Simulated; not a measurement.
# States layer by layer in eight layers of LiCl(001)

The density of states of eight layers of LiCl(001), projected onto the atoms of each layer (PBE, 8 × 8 k-points in the plane). Symbols along the top name the layers, the dashed line is the valence edge. The brightest or darkest 1 % of values share one colour.

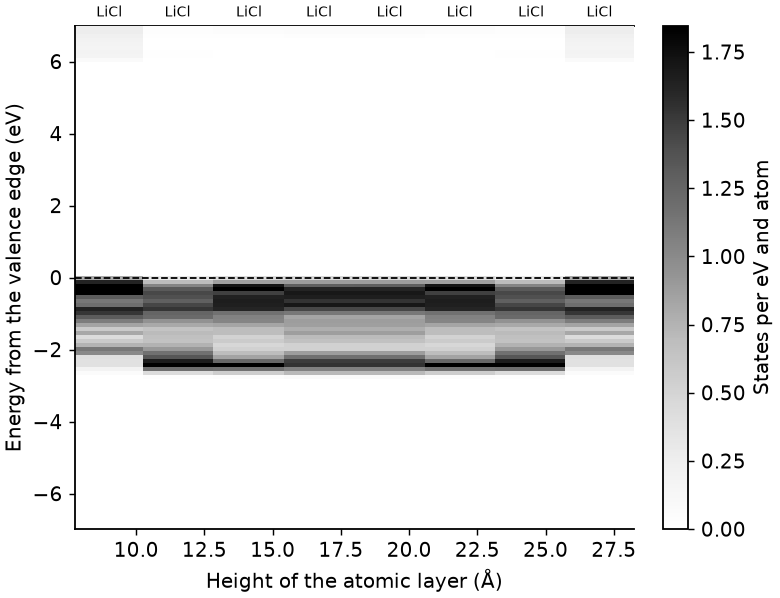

On this mesh of k-points the gap is 5.91 eV, and no layer has states in it.

Values given without a source come from calculations.

The run (SCF and DOS, PBE, LiCl, 16 atoms, k-mesh 8×8×1, cutoff 420 eV) took 12 s on 4 threads of AMD EPYC 7B13 (Zen 3), shared host.
